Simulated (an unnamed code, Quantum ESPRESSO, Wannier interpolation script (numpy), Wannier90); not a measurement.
# Do two codes agree on the Hall response of free-standing square Fe monolayer, spacing 2.822 A?, part 2 of 2

The same cell of free-standing square Fe monolayer, spacing 2.822 A goes through two programs. Which numbers are robust?

unnamed code, and Quantum ESPRESSO with Wannier90; PBEsol, plane waves, spinors with spin–orbit coupling; Wannier interpolation.

So far, Hall conductivity along the spin axis (e²/h): step 4 (Berry-phase sums) -0.665.

## 8. Wannier90

Level of this step: PBEsol plane-wave DFT on spinors with spin-orbit coupling, PseudoDojo norm-conserving fully relativistic potentials; Wannier functions (Wannier90).

The subspace is chosen for smoothness across the zone with the frozen states kept; with no localisation steps the functions are the projections of the trial orbitals on that subspace.

w.win

```
num_wann = 18
num_bands = 81
exclude_bands = 1-8
dis_win_max = 24.86
dis_froz_max = 1.52
dis_num_iter = 100
dis_conv_tol = 1e-7
dis_mix_ratio = 0.8
num_iter = 0
conv_tol = 1e-6
conv_window = 4
num_print_cycles = 50
guiding_centres = true
spinors = true
spn_formatted = true
write_u_matrices = true
begin projections
f=0.000000,0.000000,0.500000:s;p;d
end projections
begin unit_cell_cart
ang
 2.82200000 0.00000000 0.00000000
 0.00000000 2.82200000 0.00000000
 0.00000000 0.00000000 14.00000000
end unit_cell_cart
begin atoms_frac
Fe 0.00000000 0.00000000 0.50000000
end atoms_frac
mp_grid = 5 5 1
begin kpoints
 0.0000000000 0.0000000000 0.0000000000
 0.0000000000 0.2000000000 0.0000000000
 0.0000000000 0.4000000000 0.0000000000
 ... (the rest of the uniform mesh)
end kpoints
```

On the command line:

```sh
OMP_NUM_THREADS=1 mpirun -n 2 wannier90.x w > wannier90.out
```

Output:

```text
[excerpt: banners, tables of k-points and intermediate centres left out]
                                    SYSTEM
                                    ------
                              Lattice Vectors (Ang)
                    a_1     2.822000   0.000000   0.000000
                    a_2     0.000000   2.822000   0.000000
                    a_3     0.000000   0.000000  14.000000
                   Unit Cell Volume:     111.49158  (Ang^3)
                        Reciprocal-Space Vectors (Ang^-1)
                    b_1     2.226501   0.000000   0.000000
[...]
 All done: wannier90 exiting
```

This step gave:

```yaml
gauge_invariant_spread: 16.28 Å²
diagonal_spread: 2.44e-5 Å²
off_diagonal_spread: 9.742 Å²
total_spread: 26.02 Å²
```

Interpolated by postw90 (geninterp) along a path through the zone, the model misses the run's bands near the Fermi energy by 35 meV r.m.s. (170 meV at most).

## 9. Sums over the zone

The same sums are made on Wannier90's model.

A script takes Wannier90's subspace and gauge as they are, with no iterations of its own, and reads the exact spin matrices. Pairs of states closer than 0.02 eV are damped in the spin and orbital sums (the key broadening serves the optics alone). Meshes are rounded to multiples of the Wannier mesh, and the results are averaged over the point group, which imposes its zeros and equalities. The key l_leaves_out drops the listed p shells from the orbital operator. The cell holds 14.0 Å along the normal, vacuum included. Logs give S/cm of that cell; tables and results give the sheet's conductance, and components with a current or field along the normal have no meaning. The axis is that of the majority spin, which the programs print as a positive magnetization.

berry.in

```
seed = w
model = wannier90
reduce_mesh = true
fermi_energy = -1.48343
temperature = 300
threads = 2
electrons = 8
moments = 0.000 0.000 3.204
meshes = 60 60 1  125 125 1  185 185 1
outer_window = -6.44 24.86
frozen_window = -6.44 1.52
l_leaves_out = 2  # p shells of the metals
broadening = 0.2
plane = -0.5 -0.5 -0.0  1 0 0  0 1 0
plane_points = 61
node_window = 0.2
node_mesh = 14
```

On the command line:

```sh
python berry.py berry.in
```

Output:

```text
Wannier interpolation of Berry-phase quantities

 bands 81, functions 18, k-points 25 (5 5 1), neighbours 6
 states in the outer window: 70 to 79; frozen: 12 to 14
 subspace: Omega_I = 16.2780 A^2 [...]; least singular value of the projections 3.09e-01; [...]; share on the trial orbitals 0.9614
 total spread 26.0196 A^2
   n      centre (A)                     spread (A^2)
   1    0.0000    0.0000    7.0000     2.0584
   2    0.0000    0.0000    7.0000     2.1325
   3    0.0000    0.0000    7.0000     3.1243
   4    0.0000    0.0000    7.0000     3.3761
   5    0.0000    0.0000    7.0000     2.2993
   6    0.0000    0.0000    7.0000     2.3973
[...]
sums are averaged over 16 operations of the point group (8 with time reversal)
 Fermi level of the model for 8 electrons at 300 K: -1.5157 eV (-32 meV from the typed one)
 model ready after 1 s

 anomalous Hall conductivity at the Fermi level (S/cm)
   mesh            T = 0: yz          zx          xy    |  T: yz          zx          xy       seconds   points summed
   60   60    1          0.0         0.0      -177.8  |         0.0         0.0      -197.3       0.9      3600
  125  125    1          0.0         0.0      -177.3  |         0.0         0.0      -196.8       0.6      2275
  185  185    1          0.0         0.0      -177.9  |         0.0         0.0      -197.1       1.2      4750
 mesh 60 60 1: spin Hall z:xy x:yz y:zx     -92.1       0.2       6.1; orbital     586.7    -101.9     -40.8; Nernst   0.000   0.000  -1.175
 mesh 125 125 1: spin Hall z:xy x:yz y:zx     -92.1       0.2       6.3; orbital     586.7    -101.9     -40.8; Nernst   0.000   0.000  -1.176
 mesh 185 185 1: spin Hall z:xy x:yz y:zx     -92.2       0.2       6.3; orbital     586.9    -101.9     -40.8; Nernst   0.000   0.000  -1.175
 largest part removed by the averaging on the shifted mesh 60 60 1 (noise of model and mesh): ahc 0, shc 0, ohc 0

 at the Fermi level, T = 300 K: states below 8.000, density of states 2.527 /eV a cell
 anomalous Nernst conductivity yz zx xy (A/(m K)):     0.000     0.000    -1.175
 plasma energies xx yy zz (eV):    3.455    3.455    0.000
 spin moment of the model (muB):    0.000    0.000    3.274
 orbital moment about the atoms (muB):   0.0000   0.0000   0.1674
 spin Hall conductivity ((hbar/e) S/cm); rows current, columns field
   x         0.0        0.0        0.0
             0.0        0.0        0.2
             0.0       -6.3        0.0
   y         0.0        0.0       -0.2
             0.0        0.0        0.0
             6.3        0.0        0.0
   z         0.0      -92.2        0.0
            92.2        0.0        0.0
             0.0        0.0        0.0
 orbital (atom-centred) Hall conductivity ((hbar/e) S/cm); rows current, columns field
   x         0.0        0.0        0.0
             0.0        0.0     -101.9
             0.0       40.8        0.0
   y         0.0        0.0      101.9
             0.0        0.0        0.0
           -40.8        0.0        0.0
   z         0.0      586.9        0.0
          -586.9        0.0        0.0
             0.0        0.0        0.0
[...]
curvature map on 61 x 61 points: largest |Omega| x y z (A^2)        0.0        0.0       16.4

 touching points of neighbouring bands within 0.2 eV: 7 found (0 s; the search isn't exhaustive)
    k (fractional)              lower band  E-EF (eV)  Chern number
   0.1539  -0.4184   0.0000        8       0.042 line or unresolved
  -0.4184   0.1539   0.0000        8       0.042 line or unresolved
  -0.2810   0.1683   0.0000        8      -0.163 line or unresolved
   0.1683  -0.2810   0.0000        8      -0.163 line or unresolved
  -0.2753  -0.1819   0.0000        8      -0.140 line or unresolved
  -0.1819  -0.2753   0.0000        8      -0.140 line or unresolved
   0.2394   0.2363   0.0000        8      -0.073 line or unresolved

 done after 4 s
```

Elapsed: 4.7 s, on 2 threads; peak memory 0.13 GiB; 7.6 s of CPU time.

Counting electrons on the dense mesh moves the Fermi energy by -32 meV from the typed one; the mesh and smearing of the self-consistent run and the miss of the model all enter. All sums of the script use the moved value.

The model follows the run's bands within 1.5 eV of the Fermi energy to 35 meV r.m.s. and 170 meV at worst, inside the 50 and 400 meV that were set as limits.

On the meshes from coarse to fine the Hall conductance at 300 K reads -0.713, -0.711 and -0.712 e²/h. The last step changes it by under 1 %, so at the Fermi energy the sum has settled for this model.

On the meshes from coarse to fine the spin Hall component z:xy at 300 K reads -0.333, -0.333 and -0.333 (hbar/e) e²/h. The last step changes it by under 1 %, so at the Fermi energy the sum has settled for this model.

## 10. Side by side

Potentials: norm-conserving in the unnamed code, norm-conserving in Quantum ESPRESSO (the same PseudoDojo files). Cutoffs 980 and 1047.6 eV, self-consistent meshes 7×7×1 and 7×7×1, smearing 0.05 and 0.05 eV.

```csv
quantity,unnamed code,Quantum ESPRESSO
"Hall conductivity, xy (e²/h)",-0.665,-0.712
"Nernst conductivity, xy (nA/K)",-1.504,-1.645
spin Hall conductivity ((hbar/e) e²/h),-0.31,-0.333
"miss along the path near the Fermi energy, r.m.s. (eV)",0.04225,0.0352
```

The runs together. Table of anomalous Hall conductivity by shift of the Fermi energy, zero at the neutral filling:

```csv
shift of the Fermi energy (eV),unnamed code (e²/h),Quantum ESPRESSO (e²/h)
-1.4,-0.0810,-0.0840
-1.2,-0.079,-0.082
-1.0,-0.089,-0.091
-0.8,-0.117,-0.118
-0.6,-0.179,-0.173
-0.4,-0.385,-0.31
-0.2,-1.24,-1.55
0.0,-0.665,-0.712
0.2,-0.131,-0.117
0.4,-0.04,-0.046
0.6,0.0230,0.0210
0.8,0.097,-0.059
1.0,0.139,0.156
1.2,0.126,0.138
1.4,0.0100,0.0150
```

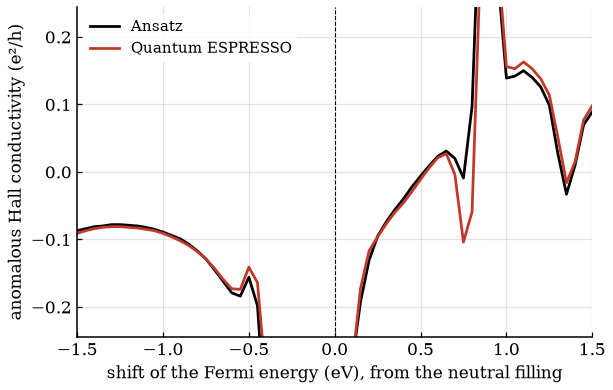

Anomalous Hall conductivity, plotted against shift of the Fermi energy.

## 11. A check by hand

The log gives -197.1 S/cm for a cell 14.00 Å high. A sheet's conductance is that value times the height: -197.1 S/cm × 14.00×10⁻⁸ cm = -2.759×10⁻⁵ S. One quantum is e²/h = 3.874×10⁻⁵ S, so the sheet carries -0.712 e²/h, whatever the vacuum.

## 12. Outcome

```yaml
hall_conductivity_xy_dft: -0.665 e²/h
hall_conductivity_xy_quantum_espresso: -0.712 e²/h
spin_hall_conductivity_dft: -0.31 (hbar/e) e²/h
spin_hall_conductivity_quantum_espresso: -0.333 (hbar/e) e²/h
```

What this shows: The Hall conductivities, -0.665 and -0.712, differ by 6.6 % of the larger. The spin Hall conductivities, -0.31 and -0.333, differ by 6.9 % of the larger. A shift of the Fermi energy by ±0.1 eV moves the largest component of the unnamed-code model between -0.974 and -0.286 e²/h, so doping, disorder or another functional can change it much. Leaving out the off-diagonal position elements (the tight-binding limit) moves the Hall vector by 1.1 %. Over the scan the two curves (xy) lie furthest apart at a shift of -0.20 eV (-1.24 against -1.55), which is 20 % of the larger curve's peak. Both models are summed by one script on like meshes, so this tests the states and the Wannier functions, not the sum. The spin operators differ too: projected for the unnamed code, exact for Quantum ESPRESSO. The self-consistent runs give net moments of 3.24 and 3.24 μB a cell. In the results only the spin Hall component with the spin along the moments is given; where spin–orbit splittings are small, it also hangs on the damping of close pairs (0.02 eV here). Only the intrinsic part is computed; wherever there are carriers, scattering adds side-jump and skew parts of either sign. The typed magnetic state was kept; it was not shown to be the lowest, and a real sample may order otherwise. The atoms were not relaxed.

[Logs and program files are shortened in this print: banners, set-up blocks, solver, clock and traceback lines can be left out without a mark of their own.]

[Logs are printed without paths, hosts, clocks, repeated set-up lines and the standing remarks that a program may print on its own settings, such as how far it seeks lower states.]

[Hosts, paths, dates, database ids (printed as entryN), source tags and the programs' standing remarks are cut or masked in the printed files.]

[Where a cell is said to come from a database of computed structures, the database is the Materials Project.]

[Lattice constants of own cells that a recipe calls measured were typed without a cited source.]

[This study's Quantum ESPRESSO runs used version 7.5.]
